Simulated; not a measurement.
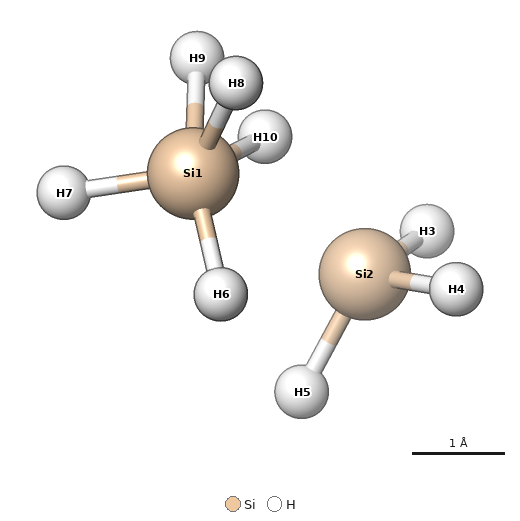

*The starting structure (ball-and-stick view, seen at a tilt; atoms are numbered from 1 in the order of the input).*

Bond lengths as drawn: H–Si 1.49 to 1.70 Å.

**Run report: Si₂H₈, molecular dynamics (part 1 of 3)**

System: Si₂H₈.
Method: RKS PBE0/6-31G*.

It belongs to a series of runs on one base structure; here: dynamics from the highest image of the converged band. Figures and captions count atoms from 1; the log counts them from 0 in places.

## The input
```yaml
crystal:
  periodic: [false, false, false]
  atoms:
    - { symbol: Si, position_ang: [-0.295379, 0.022695, 0.010618] }
    - { symbol: Si, position_ang: [-0.099799, -0.007097, 2.62921] }
    - { symbol: H, position_ang: [-1.146502, -0.121026, 3.690642] }
    - { symbol: H, position_ang: [0.839171, -1.15606, 2.729568] }
    - { symbol: H, position_ang: [0.630568, 1.278877, 2.785569] }
    - { symbol: H, position_ang: [1.207209, 0.150384, 0.282956] }
    - { symbol: H, position_ang: [-0.584833, 1.329301, -0.649461] }
    - { symbol: H, position_ang: [-0.368276, -1.31484, -0.642182] }
    - { symbol: H, position_ang: [-1.970758, -0.107886, 0.265697] }
    - { symbol: H, position_ang: [-1.344203, -0.074349, 1.240785] }
basis:
  gaussian: { orbitals: "6-31G*" }
hamiltonian:
  xc: pbe0
md:
  timestep: 0.5
  n_steps: 200
  ensemble: nve
  temperature: 100.0
  initial_velocities: maxwell_boltzmann
  seed: 5771
```

Hardware: 1 thread of Arm Neoverse V1, 24 GiB of memory available, shared host.

Command:
```bash
dft run input.yaml --threads 1 --pin off --max-ram 2048MiB --backend cpu --events-out ev --progress --plain --runs-dir out
```

## What the program printed
```
Engine: dft, aarch64-unknown-linux-gnu
Functional definition: PBE0
  parameter a = 0.25
  parameter kappa = 0.804
  parameter beta = 0.06672455060314922
  exchange = (1 - a)*pbe_x(kappa = kappa, mu = beta*pi^2/3) + a*exact_x
  correlation = pbe_c(beta = beta)
623 factors; integrals over basis functions are off by at most 7.3e-4 eV
mean field evaluation 1: about -15872.9123 eV, gradient 7.6e0 eV
mean field evaluation 2: about -15873.1200 eV, gradient 2.9e0 eV
mean field evaluation 4: about -15873.1542 eV, gradient 1.5e-1 eV
mean field evaluation 8: about -15873.1719 eV, gradient 2.7e-3 eV
mean field -15873.17192087 eV, -583.3283088695 hartree, gradient 2.4e-5 eV, S^2 0.000000; 0 other end points of the search recorded, 0 dependent functions left out
the calculation of the forces begins
reference -15873.17194850 eV, -583.3283098852 hartree; 18, 18 occupied and 36, 36 virtual orbitals, 623 factors
md step     0: t =     0.00 fs  T =   100.0 K  F+E_penalty+E_count = -15873.17192087 eV  E_kin = 0.103408 eV  conserved = -15873.06851287 eV  (22 SCF iters)
these checks for a lower state are left out or cut short: starts, cluster_reference, orbital_swaps, neighbouring_geometries, increment
623 factors; integrals over basis functions are off by at most 7.3e-4 eV
mean field evaluation 16: about -15873.1703 eV, gradient 5.2e-4 eV
mean field -15873.17030396 eV, -583.3282494494 hartree, gradient 1.4e-5 eV, S^2 0.000000; 0 other end points of the search recorded, 0 dependent functions left out
the calculation of the forces begins
reference -15873.17033161 eV, -583.3282504655 hartree; 18, 18 occupied and 36, 36 virtual orbitals, 623 factors
md step     1: t =     0.50 fs  T =    98.4 K  F+E_penalty+E_count = -15873.17030396 eV  E_kin = 0.101805 eV  conserved = -15873.06849938 eV  (21 SCF iters)
[... from here on the SCF iterations and repeated set-up lines of each step are left out, up to the last step ...]
md step     2: t =     1.00 fs  T =    93.6 K  F+E_penalty+E_count = -15873.16525123 eV  E_kin = 0.096791 eV  conserved = -15873.06846001 eV  (21 SCF iters)
md step     3: t =     1.50 fs  T =    86.0 K  F+E_penalty+E_count = -15873.15738000 eV  E_kin = 0.088979 eV  conserved = -15873.06840067 eV  (21 SCF iters)
md step     4: t =     2.00 fs  T =    76.7 K  F+E_penalty+E_count = -15873.14762468 eV  E_kin = 0.079295 eV  conserved = -15873.06833012 eV  (21 SCF iters)
md step     5: t =     2.50 fs  T =    66.6 K  F+E_penalty+E_count = -15873.13709771 eV  E_kin = 0.068839 eV  conserved = -15873.06825865 eV  (22 SCF iters)
md step     6: t =     3.00 fs  T =    56.8 K  F+E_penalty+E_count = -15873.12692858 eV  E_kin = 0.058732 eV  conserved = -15873.06819613 eV  (21 SCF iters)
md step     7: t =     3.50 fs  T =    48.3 K  F+E_penalty+E_count = -15873.11810766 eV  E_kin = 0.049957 eV  conserved = -15873.06815050 eV  (22 SCF iters)
md step     8: t =     4.00 fs  T =    41.8 K  F+E_penalty+E_count = -15873.11135979 eV  E_kin = 0.043233 eV  conserved = -15873.06812646 eV  (21 SCF iters)
md step     9: t =     4.50 fs  T =    37.7 K  F+E_penalty+E_count = -15873.10706830 eV  E_kin = 0.038943 eV  conserved = -15873.06812498 eV  (21 SCF iters)
md step    10: t =     5.00 fs  T =    35.9 K  F+E_penalty+E_count = -15873.10525955 eV  E_kin = 0.037117 eV  conserved = -15873.06814299 eV  (21 SCF iters)
md step    11: t =     5.50 fs  T =    36.2 K  F+E_penalty+E_count = -15873.10564994 eV  E_kin = 0.037475 eV  conserved = -15873.06817445 eV  (22 SCF iters)
md step    12: t =     6.00 fs  T =    38.2 K  F+E_penalty+E_count = -15873.10774318 eV  E_kin = 0.039532 eV  conserved = -15873.06821085 eV  (22 SCF iters)
md step    13: t =     6.50 fs  T =    41.3 K  F+E_penalty+E_count = -15873.11096336 eV  E_kin = 0.042720 eV  conserved = -15873.06824305 eV  (23 SCF iters)
md step    14: t =     7.00 fs  T =    45.0 K  F+E_penalty+E_count = -15873.11480130 eV  E_kin = 0.046539 eV  conserved = -15873.06826212 eV  (21 SCF iters)
md step    15: t =     7.50 fs  T =    49.0 K  F+E_penalty+E_count = -15873.11895655 eV  E_kin = 0.050696 eV  conserved = -15873.06826046 eV  (21 SCF iters)
md step    16: t =     8.00 fs  T =    53.4 K  F+E_penalty+E_count = -15873.12345867 eV  E_kin = 0.055226 eV  conserved = -15873.06823243 eV  (23 SCF iters)
md step    17: t =     8.50 fs  T =    58.6 K  F+E_penalty+E_count = -15873.12875786 eV  E_kin = 0.060583 eV  conserved = -15873.06817460 eV  (22 SCF iters)
md step    18: t =     9.00 fs  T =    65.5 K  F+E_penalty+E_count = -15873.13578016 eV  E_kin = 0.067695 eV  conserved = -15873.06808562 eV  (22 SCF iters)
md step    19: t =     9.50 fs  T =    75.4 K  F+E_penalty+E_count = -15873.14594885 eV  E_kin = 0.077982 eV  conserved = -15873.06796639 eV  (25 SCF iters)
md step    20: t =    10.00 fs  T =    90.3 K  F+E_penalty+E_count = -15873.16117584 eV  E_kin = 0.093357 eV  conserved = -15873.06781927 eV  (23 SCF iters)
md step    21: t =    10.50 fs  T =   112.4 K  F+E_penalty+E_count = -15873.18382975 eV  E_kin = 0.116181 eV  conserved = -15873.06764913 eV  (24 SCF iters)
md step    22: t =    11.00 fs  T =   144.3 K  F+E_penalty+E_count = -15873.21667236 eV  E_kin = 0.149206 eV  conserved = -15873.06746638 eV  (23 SCF iters)
md step    23: t =    11.50 fs  T =   189.0 K  F+E_penalty+E_count = -15873.26272185 eV  E_kin = 0.195426 eV  conserved = -15873.06729561 eV  (23 SCF iters)
md step    24: t =    12.00 fs  T =   249.2 K  F+E_penalty+E_count = -15873.32492509 eV  E_kin = 0.257733 eV  conserved = -15873.06719199 eV  (23 SCF iters)
md step    25: t =    12.50 fs  T =   327.0 K  F+E_penalty+E_count = -15873.40540455 eV  E_kin = 0.338136 eV  conserved = -15873.06726850 eV  (23 SCF iters)
md step    26: t =    13.00 fs  T =   421.8 K  F+E_penalty+E_count = -15873.50392784 eV  E_kin = 0.436211 eV  conserved = -15873.06771676 eV  (23 SCF iters)
md step    27: t =    13.50 fs  T =   528.6 K  F+E_penalty+E_count = -15873.61540208 eV  E_kin = 0.546642 eV  conserved = -15873.06876000 eV  (23 SCF iters)
md step    28: t =    14.00 fs  T =   635.3 K  F+E_penalty+E_count = -15873.72732843 eV  E_kin = 0.656945 eV  conserved = -15873.07038360 eV  (22 SCF iters)
md step    29: t =    14.50 fs  T =   725.0 K  F+E_penalty+E_count = -15873.82139819 eV  E_kin = 0.749667 eV  conserved = -15873.07173148 eV  (22 SCF iters)
md step    30: t =    15.00 fs  T =   789.5 K  F+E_penalty+E_count = -15873.88724531 eV  E_kin = 0.816383 eV  conserved = -15873.07086259 eV  (22 SCF iters)
md step    31: t =    15.50 fs  T =   852.3 K  F+E_penalty+E_count = -15873.94838598 eV  E_kin = 0.881336 eV  conserved = -15873.06704980 eV  (22 SCF iters)
md step    32: t =    16.00 fs  T =   967.8 K  F+E_penalty+E_count = -15874.06528133 eV  E_kin = 1.000789 eV  conserved = -15873.06449236 eV  (22 SCF iters)
md step    33: t =    16.50 fs  T =  1166.6 K  F+E_penalty+E_count = -15874.27387851 eV  E_kin = 1.206336 eV  conserved = -15873.06754263 eV  (22 SCF iters)
md step    34: t =    17.00 fs  T =  1409.1 K  F+E_penalty+E_count = -15874.52966756 eV  E_kin = 1.457100 eV  conserved = -15873.07256734 eV  (22 SCF iters)
md step    35: t =    17.50 fs  T =  1625.9 K  F+E_penalty+E_count = -15874.75579940 eV  E_kin = 1.681320 eV  conserved = -15873.07447949 eV  (22 SCF iters)
md step    36: t =    18.00 fs  T =  1782.0 K  F+E_penalty+E_count = -15874.91599746 eV  E_kin = 1.842691 eV  conserved = -15873.07330597 eV  (21 SCF iters)
md step    37: t =    18.50 fs  T =  1885.8 K  F+E_penalty+E_count = -15875.02119192 eV  E_kin = 1.950044 eV  conserved = -15873.07114744 eV  (22 SCF iters)
md step    38: t =    19.00 fs  T =  1964.9 K  F+E_penalty+E_count = -15875.10110856 eV  E_kin = 2.031822 eV  conserved = -15873.06928636 eV  (22 SCF iters)
md step    39: t =    19.50 fs  T =  2045.8 K  F+E_penalty+E_count = -15875.18357316 eV  E_kin = 2.115484 eV  conserved = -15873.06808913 eV  (22 SCF iters)
md step    40: t =    20.00 fs  T =  2146.4 K  F+E_penalty+E_count = -15875.28710657 eV  E_kin = 2.219516 eV  conserved = -15873.06759011 eV  (22 SCF iters)
md step    41: t =    20.50 fs  T =  2274.0 K  F+E_penalty+E_count = -15875.41933811 eV  E_kin = 2.351499 eV  conserved = -15873.06783915 eV  (22 SCF iters)
md step    42: t =    21.00 fs  T =  2424.3 K  F+E_penalty+E_count = -15875.57589742 eV  E_kin = 2.506897 eV  conserved = -15873.06900012 eV  (22 SCF iters)
md step    43: t =    21.50 fs  T =  2579.1 K  F+E_penalty+E_count = -15875.73823901 eV  E_kin = 2.667011 eV  conserved = -15873.07122795 eV  (24 SCF iters)
md step    44: t =    22.00 fs  T =  2706.2 K  F+E_penalty+E_count = -15875.87262052 eV  E_kin = 2.798463 eV  conserved = -15873.07415760 eV  (24 SCF iters)
md step    45: t =    22.50 fs  T =  2768.1 K  F+E_penalty+E_count = -15875.93835349 eV  E_kin = 2.862434 eV  conserved = -15873.07591938 eV  (24 SCF iters)
md step    46: t =    23.00 fs  T =  2751.3 K  F+E_penalty+E_count = -15875.91823721 eV  E_kin = 2.845034 eV  conserved = -15873.07320368 eV  (23 SCF iters)
md step    47: t =    23.50 fs  T =  2704.2 K  F+E_penalty+E_count = -15875.86274507 eV  E_kin = 2.796371 eV  conserved = -15873.06637362 eV  (23 SCF iters)
md step    48: t =    24.00 fs  T =  2716.3 K  F+E_penalty+E_count = -15875.87300977 eV  E_kin = 2.808911 eV  conserved = -15873.06409878 eV  (23 SCF iters)
md step    49: t =    24.50 fs  T =  2814.8 K  F+E_penalty+E_count = -15875.98061456 eV  E_kin = 2.910722 eV  conserved = -15873.06989235 eV  (24 SCF iters)
md step    50: t =    25.00 fs  T =  2928.1 K  F+E_penalty+E_count = -15876.10288949 eV  E_kin = 3.027888 eV  conserved = -15873.07500153 eV  (24 SCF iters)
md step    51: t =    25.50 fs  T =  2981.1 K  F+E_penalty+E_count = -15876.15757828 eV  E_kin = 3.082716 eV  conserved = -15873.07486179 eV  (23 SCF iters)
md step    52: t =    26.00 fs  T =  2962.8 K  F+E_penalty+E_count = -15876.13578498 eV  E_kin = 3.063757 eV  conserved = -15873.07202799 eV  (24 SCF iters)
md step    53: t =    26.50 fs  T =  2905.9 K  F+E_penalty+E_count = -15876.07414046 eV  E_kin = 3.004900 eV  conserved = -15873.06924004 eV  (24 SCF iters)
md step    54: t =    27.00 fs  T =  2849.2 K  F+E_penalty+E_count = -15876.01375148 eV  E_kin = 2.946311 eV  conserved = -15873.06744013 eV  (24 SCF iters)
md step    55: t =    27.50 fs  T =  2820.0 K  F+E_penalty+E_count = -15875.98275650 eV  E_kin = 2.916096 eV  conserved = -15873.06666025 eV  (23 SCF iters)
md step    56: t =    28.00 fs  T =  2830.4 K  F+E_penalty+E_count = -15875.99369619 eV  E_kin = 2.926903 eV  conserved = -15873.06679272 eV  (24 SCF iters)
md step    57: t =    28.50 fs  T =  2878.4 K  F+E_penalty+E_count = -15876.04435425 eV  E_kin = 2.976495 eV  conserved = -15873.06785974 eV  (24 SCF iters)
md step    58: t =    29.00 fs  T =  2947.2 K  F+E_penalty+E_count = -15876.11756798 eV  E_kin = 3.047604 eV  conserved = -15873.06996432 eV  (24 SCF iters)
md step    59: t =    29.50 fs  T =  3005.5 K  F+E_penalty+E_count = -15876.18082261 eV  E_kin = 3.107938 eV  conserved = -15873.07288489 eV  (23 SCF iters)
md step    60: t =    30.00 fs  T =  3014.3 K  F+E_penalty+E_count = -15876.19218683 eV  E_kin = 3.117025 eV  conserved = -15873.07516220 eV  (22 SCF iters)
md step    61: t =    30.50 fs  T =  2951.1 K  F+E_penalty+E_count = -15876.12531199 eV  E_kin = 3.051695 eV  conserved = -15873.07361679 eV  (22 SCF iters)
md step    62: t =    31.00 fs  T =  2849.8 K  F+E_penalty+E_count = -15876.01410453 eV  E_kin = 2.946936 eV  conserved = -15873.06716886 eV  (24 SCF iters)
md step    63: t =    31.50 fs  T =  2798.2 K  F+E_penalty+E_count = -15875.95670354 eV  E_kin = 2.893524 eV  conserved = -15873.06317997 eV  (23 SCF iters)
md step    64: t =    32.00 fs  T =  2844.4 K  F+E_penalty+E_count = -15876.00913321 eV  E_kin = 2.941290 eV  conserved = -15873.06784348 eV  (22 SCF iters)
md step    65: t =    32.50 fs  T =  2931.9 K  F+E_penalty+E_count = -15876.10573422 eV  E_kin = 3.031840 eV  conserved = -15873.07389441 eV  (21 SCF iters)
md step    66: t =    33.00 fs  T =  2976.6 K  F+E_penalty+E_count = -15876.15291900 eV  E_kin = 3.078077 eV  conserved = -15873.07484161 eV  (20 SCF iters)
md step    67: t =    33.50 fs  T =  2952.6 K  F+E_penalty+E_count = -15876.12552141 eV  E_kin = 3.053173 eV  conserved = -15873.07234834 eV  (20 SCF iters)
md step    68: t =    34.00 fs  T =  2885.9 K  F+E_penalty+E_count = -15876.05373308 eV  E_kin = 2.984254 eV  conserved = -15873.06947901 eV  (22 SCF iters)
md step    69: t =    34.50 fs  T =  2815.6 K  F+E_penalty+E_count = -15875.97910257 eV  E_kin = 2.911592 eV  conserved = -15873.06751009 eV  (21 SCF iters)
md step    70: t =    35.00 fs  T =  2771.2 K  F+E_penalty+E_count = -15875.93217365 eV  E_kin = 2.865594 eV  conserved = -15873.06658004 eV  (21 SCF iters)
md step    71: t =    35.50 fs  T =  2767.1 K  F+E_penalty+E_count = -15875.92792661 eV  E_kin = 2.861357 eV  conserved = -15873.06656972 eV  (19 SCF iters)
md step    72: t =    36.00 fs  T =  2803.5 K  F+E_penalty+E_count = -15875.96653349 eV  E_kin = 2.899064 eV  conserved = -15873.06746900 eV  (21 SCF iters)
md step    73: t =    36.50 fs  T =  2866.4 K  F+E_penalty+E_count = -15876.03348712 eV  E_kin = 2.964102 eV  conserved = -15873.06938561 eV  (21 SCF iters)
md step    74: t =    37.00 fs  T =  2926.9 K  F+E_penalty+E_count = -15876.09889463 eV  E_kin = 3.026668 eV  conserved = -15873.07222624 eV  (21 SCF iters)
md step    75: t =    37.50 fs  T =  2945.8 K  F+E_penalty+E_count = -15876.12109404 eV  E_kin = 3.046188 eV  conserved = -15873.07490565 eV  (21 SCF iters)
md step    76: t =    38.00 fs  T =  2893.2 K  F+E_penalty+E_count = -15876.06628678 eV  E_kin = 2.991757 eV  conserved = -15873.07452968 eV  (22 SCF iters)
md step    77: t =    38.50 fs  T =  2787.2 K  F+E_penalty+E_count = -15875.95110000 eV  E_kin = 2.882205 eV  conserved = -15873.06889498 eV  (21 SCF iters)
md step    78: t =    39.00 fs  T =  2708.6 K  F+E_penalty+E_count = -15875.86438288 eV  E_kin = 2.800929 eV  conserved = -15873.06345358 eV  (21 SCF iters)
md step    79: t =    39.50 fs  T =  2724.0 K  F+E_penalty+E_count = -15875.88328255 eV  E_kin = 2.816855 eV  conserved = -15873.06642766 eV  (21 SCF iters)
md step    80: t =    40.00 fs  T =  2797.9 K  F+E_penalty+E_count = -15875.96628852 eV  E_kin = 2.893230 eV  conserved = -15873.07305852 eV  (21 SCF iters)
md step    81: t =    40.50 fs  T =  2841.9 K  F+E_penalty+E_count = -15876.01397318 eV  E_kin = 2.938774 eV  conserved = -15873.07519925 eV  (21 SCF iters)
md step    82: t =    41.00 fs  T =  2814.9 K  F+E_penalty+E_count = -15875.98394021 eV  E_kin = 2.910787 eV  conserved = -15873.07315316 eV  (22 SCF iters)
md step    83: t =    41.50 fs  T =  2734.9 K  F+E_penalty+E_count = -15875.89832385 eV  E_kin = 2.828148 eV  conserved = -15873.07017589 eV  (22 SCF iters)
md step    84: t =    42.00 fs  T =  2641.3 K  F+E_penalty+E_count = -15875.79927277 eV  E_kin = 2.731325 eV  conserved = -15873.06794815 eV  (22 SCF iters)
md step    85: t =    42.50 fs  T =  2566.7 K  F+E_penalty+E_count = -15875.72095264 eV  E_kin = 2.654183 eV  conserved = -15873.06676926 eV  (22 SCF iters)
md step    86: t =    43.00 fs  T =  2529.5 K  F+E_penalty+E_count = -15875.68222281 eV  E_kin = 2.615690 eV  conserved = -15873.06653274 eV  (20 SCF iters)
md step    87: t =    43.50 fs  T =  2533.4 K  F+E_penalty+E_count = -15875.68692754 eV  E_kin = 2.619736 eV  conserved = -15873.06719116 eV  (19 SCF iters)
md step    88: t =    44.00 fs  T =  2568.0 K  F+E_penalty+E_count = -15875.72437054 eV  E_kin = 2.655530 eV  conserved = -15873.06884051 eV  (22 SCF iters)
md step    89: t =    44.50 fs  T =  2608.2 K  F+E_penalty+E_count = -15875.76857074 eV  E_kin = 2.697087 eV  conserved = -15873.07148349 eV  (22 SCF iters)
md step    90: t =    45.00 fs  T =  2616.6 K  F+E_penalty+E_count = -15875.78010710 eV  E_kin = 2.705761 eV  conserved = -15873.07434651 eV  (21 SCF iters)
md step    91: t =    45.50 fs  T =  2558.9 K  F+E_penalty+E_count = -15875.72104278 eV  E_kin = 2.646137 eV  conserved = -15873.07490551 eV  (21 SCF iters)
md step    92: t =    46.00 fs  T =  2440.2 K  F+E_penalty+E_count = -15875.59363498 eV  E_kin = 2.523376 eV  conserved = -15873.07025892 eV  (21 SCF iters)
md step    93: t =    46.50 fs  T =  2331.2 K  F+E_penalty+E_count = -15875.47448183 eV  E_kin = 2.410650 eV  conserved = -15873.06383189 eV  (21 SCF iters)
md step    94: t =    47.00 fs  T =  2312.4 K  F+E_penalty+E_count = -15875.45602077 eV  E_kin = 2.391190 eV  conserved = -15873.06483039 eV  (21 SCF iters)
md step    95: t =    47.50 fs  T =  2372.1 K  F+E_penalty+E_count = -15875.52445303 eV  E_kin = 2.452892 eV  conserved = -15873.07156101 eV  (22 SCF iters)
md step    96: t =    48.00 fs  T =  2423.7 K  F+E_penalty+E_count = -15875.58122141 eV  E_kin = 2.506322 eV  conserved = -15873.07489907 eV  (20 SCF iters)
md step    97: t =    48.50 fs  T =  2411.7 K  F+E_penalty+E_count = -15875.56730579 eV  E_kin = 2.493854 eV  conserved = -15873.07345163 eV  (21 SCF iters)
md step    98: t =    49.00 fs  T =  2344.3 K  F+E_penalty+E_count = -15875.49468997 eV  E_kin = 2.424235 eV  conserved = -15873.07045541 eV  (20 SCF iters)
md step    99: t =    49.50 fs  T =  2259.7 K  F+E_penalty+E_count = -15875.40466646 eV  E_kin = 2.336661 eV  conserved = -15873.06800523 eV  (22 SCF iters)
md step   100: t =    50.00 fs  T =  2193.0 K  F+E_penalty+E_count = -15875.33433122 eV  E_kin = 2.267723 eV  conserved = -15873.06660835 eV  (21 SCF iters)
md step   101: t =    50.50 fs  T =  2165.9 K  F+E_penalty+E_count = -15875.30588825 eV  E_kin = 2.239700 eV  conserved = -15873.06618857 eV  (22 SCF iters)
md step   102: t =    51.00 fs  T =  2185.0 K  F+E_penalty+E_count = -15875.32618090 eV  E_kin = 2.259513 eV  conserved = -15873.06666768 eV  (20 SCF iters)
md step   103: t =    51.50 fs  T =  2242.9 K  F+E_penalty+E_count = -15875.38743569 eV  E_kin = 2.319322 eV  conserved = -15873.06811398 eV  (21 SCF iters)
md step   104: t =    52.00 fs  T =  2317.1 K  F+E_penalty+E_count = -15875.46668347 eV  E_kin = 2.396091 eV  conserved = -15873.07059284 eV  (21 SCF iters)
```

Timing: the PBE0/6-31G* dynamics run behind this (10 atoms in its input) took 6.4 min of wall time on one thread of Arm Neoverse V1. The machine was shared, so the time is rough. The program was a development build.
